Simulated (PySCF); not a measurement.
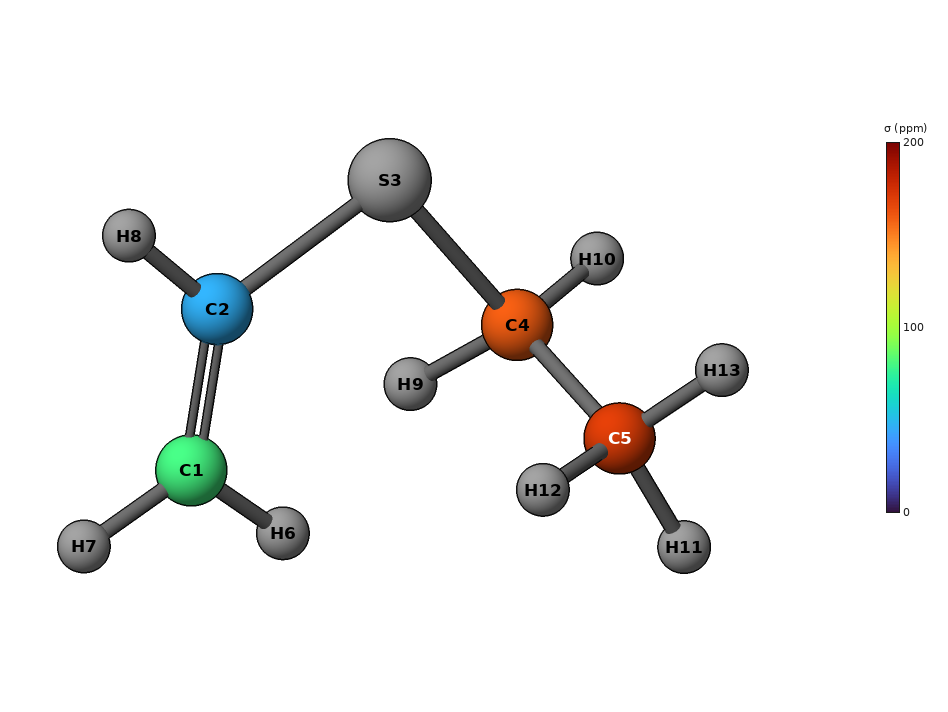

Atoms are coloured by their isotropic NMR shieldings (C only, the others grey). Geometry: a frame of a GFN2-xTB molecular-dynamics simulation, not a minimum. Properties computed with GIAO PBE0/pcSseg-1 NMR shielding, non-relativistic, gas phase (PySCF 2.14.0).

Q: Which C atom is the most shielded (lowest chemical shift)?

A: C5 (169.2 ppm).

Q: Which C atom is the least shielded (highest chemical shift)?

A: C2 (46.7 ppm).

Q: How wide is the range of C shifts?

A: 122.5 ppm.

Give the isotropic NMR shieldings of the C atoms atom by atom.

```csv
atom,σ (ppm)
C1,79.9
C2,46.7
C4,158.7
C5,169.2
```

The PBE0/pcSseg-1 NMR shielding run behind this (13 atoms in its input) needed 29 s of wall time on one thread (processor not recorded).
